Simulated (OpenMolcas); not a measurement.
# AlBH3Cl (SMILES [AlH2][BH]Cl): MCPF/MIDI

What is the energy difference between two shapes of AlBH3Cl at MCPF/MIDI? 

Program for the calculation: OpenMolcas 26.06.

5 further runs of the same task are left out: 5 set aside as unsound or not needed.

## (1) The system as given

The species is AlBH3Cl (6 atoms), meant as a singlet with charge 0. As SMILES, `[AlH2][BH]Cl`. The shape comes from GFN2-xTB, which is rough for such elements, and wasn't checked as a minimum.

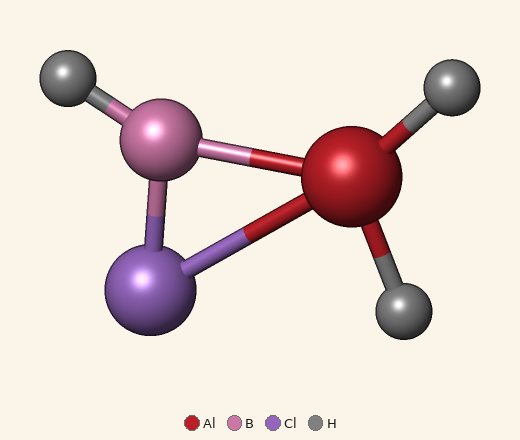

Viewed from a chosen angle; aluminium red, boron pink, chlorine purple, hydrogen grey.

## (2) A single-point energy at MCPF/MIDI

File job.inp:

```
* AlBClH3 MCPF

&GATEWAY
 BasLib
 $CurrDir
 Coord
 6
 bohr
 Al    -1.24419568     0.85721756    -1.01888363
 B      1.60097597    -0.11398828     1.54965101
 Cl     1.35589739    -3.17179192     0.53874202
 H     -2.33626841    -1.31311399    -2.69747066
 H     -2.48134268     3.47709607    -1.51480446
 H      3.10495230     0.26456166     3.14274683
 Basis
 MIDI
 Group
 NoSym

&SEWARD

&SCF
 PrOrbitals
 0

&MOTRA
 Frozen
 11

&GUGA
 Electrons
 16
 Spin
 1
 Inactive
 8
 Active
 0
 CIAll
 1

&CPF
 MCPF
```

The basis set MIDI is read from a file made from the Basis Set Exchange's data (not shown).

On the command line:

```sh
$ export MOLCAS_MEM=1860
$ pymolcas job.inp > job.log
```

Log, shortened:

```text
--- Start Module: gateway ---
[...]
--- Stop Module: gateway /rc=_RC_ALL_IS_WELL_ ---
[...]
      Basis functions           41
[...]
       Convergence after  10 Iterations
[...]
::    Total SCF energy                               -724.0944446881
[...]
      Total spin, S                                     0.0000000000
[...]
      *** WARNING: Default frozen orbitals is overwritten by user input.
      *** Default values:   8
[...]
--- Start Module: guga ---
[...]
--- Stop Module: guga /rc=_RC_ALL_IS_WELL_ ---
--- Start Module: cpf ---
[...]
      Active orbitals                            0       0
[...]
      Spin quantum number                      0.0
[...]
     FINAL MCPF ENERGY         -724.22636695
     FINAL CORRELATION ENERGY   -0.13192226  REFERENCE ENERGY    -724.09444469
[...]
      Total electronic charge=   38.000000
      Total            charge=    0.000000
[...]
      Dipole Moment (debye):
      Origin of the operator (angstrom)=    0.2071   -0.6031    0.0511
                   X=  1.0415E+00               Y= -4.2235E-01               Z=  9.1526E-01           Total=  1.4494E+00
      Quadrupole Moment (debye*angstrom):
[...]
--- Stop Module: cpf /rc=_RC_ALL_IS_WELL_ ---
[...]
```

Run time: 1.8 s. Hardware: 1 thread of Arm Neoverse V2, shared host; peak memory 0.37 GiB.

## (3) The distorted shape at the same level

File job.input:

```
&GATEWAY
 BASLIB
 $CurrDir
 COORD
 6
 bohr
 Al    -1.18666297     0.89255166    -0.94082094
 B      1.65693076    -0.15289018     1.54891780
 Cl     1.33528426    -3.08083184     0.55463273
 H     -2.46260227    -1.22099362    -2.72834312
 H     -2.45588996     3.47001904    -1.56396947
 H      2.93548355     0.35047995     3.03248320
 BASIS
 MIDI
 GROUP
 NoSym

&SEWARD

&SCF
 PRORBITALS
 0

&MOTRA
 FROZEN
 11

&GUGA
 ELECTRONS
 16
 SPIN
 1
 INACTIVE
 8
 ACTIVE
 0
 CIALL
 1

&CPF
 MCPF
```

The basis set MIDI is read from a file made from the Basis Set Exchange's data (not shown).

On the command line:

```sh
$ export MOLCAS_MEM=1860
$ pymolcas job.input > job.log
```

Log, shortened:

```text
--- Start Module: gateway ---
[...]
--- Stop Module: gateway /rc=_RC_ALL_IS_WELL_ ---
[...]
      Basis functions           41
[...]
       Convergence after  11 Iterations
[...]
::    Total SCF energy                               -724.0729329143
[...]
      Total spin, S                                     0.0000000000
[...]
      *** WARNING: Default frozen orbitals is overwritten by user input.
      *** Default values:   8
[...]
--- Start Module: guga ---
[...]
--- Stop Module: guga /rc=_RC_ALL_IS_WELL_ ---
--- Start Module: cpf ---
[...]
      Active orbitals                            0       0
[...]
      Spin quantum number                      0.0
[...]
     FINAL MCPF ENERGY         -724.20397721
     FINAL CORRELATION ENERGY   -0.13104429  REFERENCE ENERGY    -724.07293291
[...]
      Total electronic charge=   38.000000
      Total            charge=    0.000000
[...]
      Dipole Moment (debye):
      Origin of the operator (angstrom)=    0.2153   -0.5761    0.0682
                   X=  1.4644E+00               Y= -6.7498E-01               Z=  1.3199E+00           Total=  2.0837E+00
      Quadrupole Moment (debye*angstrom):
[...]
--- Stop Module: cpf /rc=_RC_ALL_IS_WELL_ ---
[...]
```

It took 1.9 s on 1 thread of Arm Neoverse V2, shared host; peak memory 0.37 GiB.

## (4) What came out

Level: MCPF/MIDI, 11 core orbitals frozen.

| quantity | value |
| --- | --- |
| first shape: total energy | -724.22637 Eh |
| first shape: dipole moment (mean-field density) | 1.69 D |
| first shape: HOMO energy (Hartree–Fock orbitals) | -10.08 eV |
| first shape: LUMO energy (Hartree–Fock orbitals) | -0.27 eV |
| first shape: HOMO–LUMO gap (Hartree–Fock orbitals) | 9.81 eV |
| first shape: correlation energy (11 core orbitals frozen) | -131.9 mEh |
| distorted shape: total energy | -724.20398 Eh |
| distorted shape: dipole moment (mean-field density) | 2.30 D |
| distorted shape: HOMO energy (Hartree–Fock orbitals) | -9.92 eV |
| distorted shape: LUMO energy (Hartree–Fock orbitals) | -0.18 eV |
| distorted shape: HOMO–LUMO gap (Hartree–Fock orbitals) | 9.75 eV |
| distorted shape: correlation energy (11 core orbitals frozen) | -131.0 mEh |
| energy change with the atoms displaced | 0.609 eV |

**Reading.** With the atoms displaced the energy rises by 0.61 eV (58.8 kJ/mol). The first shape isn't relaxed at this level, so the change isn't measured from a minimum. Mulliken charges (distorted shape) of the mean-field density run from -0.24 on Cl3 to +0.64 on Al1; they depend strongly on the basis.
